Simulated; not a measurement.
## Electronic structure of CdS (slab) in real space

Input file:

```
crystal:
  lattice:
    - [4.2256701244, 0.0, 0.0]
    - [-2.1128350622, 3.6595376757, 0.0]
    - [0.0, 0.0, 28.0]
  atoms:
    - { symbol: Cd, position: [0.3333333333, 0.6666666667, 0.5088928571] }
    - { symbol: S, position: [0.6666666667, 0.3333333333, 0.4911071429] }
  periodic: [true, true, false]
basis:
  ecutwfc: 420
kpoints:
  mp_grid: { grid: [9, 9, 1] }
hamiltonian:
  xc: pbe
  dispersion: d3bj
scf:
  occupations: { method: gaussian, width: 0.02 }
output:
  forces: true
  stress: true
  eigenvalues: true
  write_density: true
  write_potential: true
  elf: true
  volumetric_format: npy
relax:
  adjacent_minimum: "off"
  f_tol: 0.005
  max_steps: 80
  cell: { stress_2d_tol: 0.02 }
```

Launched as:

```sh
dft run input.yaml --threads 1 --pin off --max-ram 3072MiB --backend cpu --events-out ev --progress --plain --runs-dir out
```

The fields are those of the relaxed geometry.

Computed with DFT PBE+D3(BJ), scalar-relativistic, plane waves, PAW.

The density is the valence pseudo-density of a PAW calculation; it isn't the true density close to the nuclei.

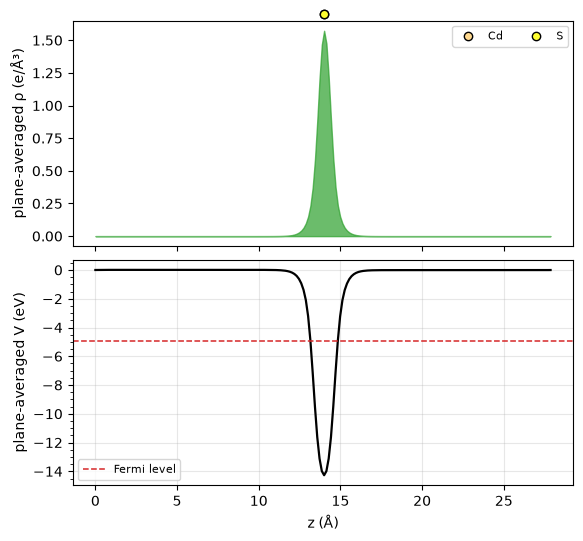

Figure 1. Plane average of the electrostatic potential (local pseudopotential plus Hartree) felt by an electron and of the valence charge density (pseudo) across the slab. Circles mark the heights of the atoms.

Q: How far above the Fermi level of the calculation is the vacuum level?

A: 4.9 eV. The slab has a gap, so the Fermi level lies inside it and this isn't a work function in the metallic sense.

Q: What are the slab's thickness and the vacuum gap?

A: The outermost nuclei are 0.0 Å apart, in 1 atomic plane; the vacuum between periodic images is 28.0 Å wide.

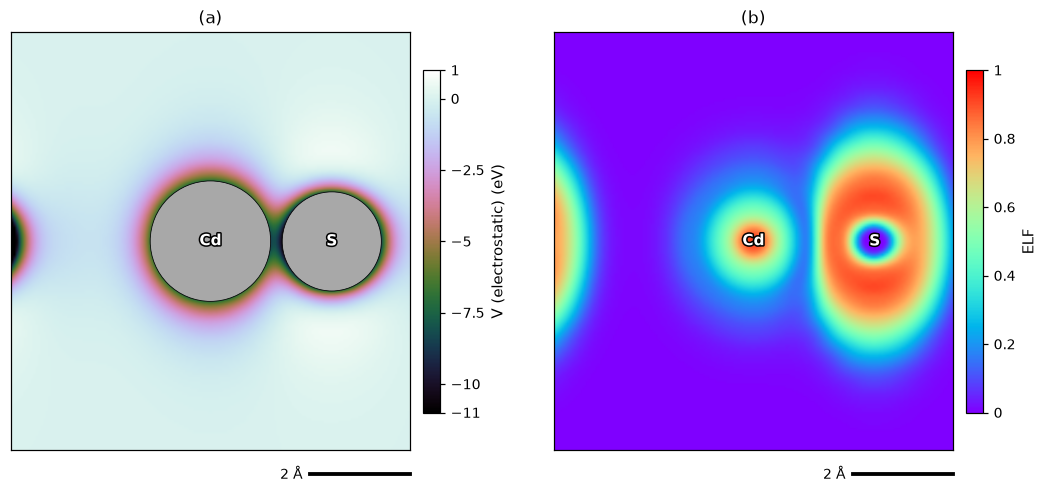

Figure 2. (a) electrostatic potential (local pseudopotential plus Hartree) felt by an electron; (b) ELF on the (110) plane of the calculation cell, a cut from vacuum to vacuum. Grey discs cover the atomic cores in the potential map.

Q: What do the fields say about this system?

A: The section cuts through Cd and S sites.
Cd–S (2.44 Å): the ELF peaks at about 0.85 in the valence shell of S, 0.8 Å from its nucleus, and is about 0.35 at the midpoint.
The ELF also peaks beside S, away from the bonds: lone-pair regions.
The features right at Cd lie inside the PAW spheres, where the map follows smoothed inner orbitals and isn't to be read closely.

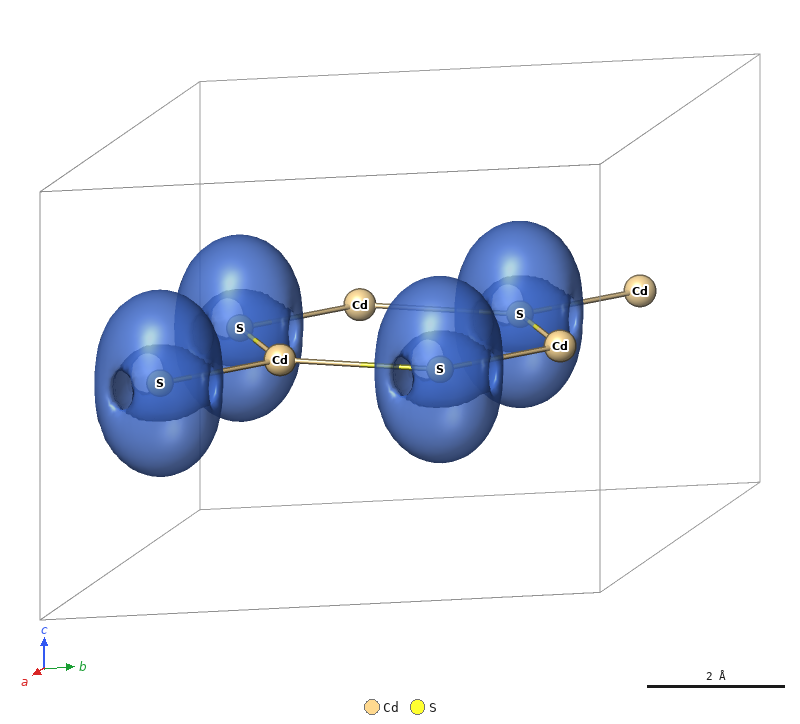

Figure 3. Isosurface of the electron localisation function at 0.8 (blue), seen slightly off an axis. Core shells and regions of very low density are left out. Sticks mark near contacts.

Q: Where are the electrons localised?

A: The ELF exceeds this value in one region wrapped around S (its valence shell), counted in one cell of 2 atoms. Counts are for one cell; the picture repeats the cell along the surface.

The PBE+D3(BJ) cell relaxation behind this (2 atoms in its input) took 89 s (wall time) on one thread of Arm Neoverse V1, with a peak memory of 0.51 GiB. The host was shared, and the program was a development build.
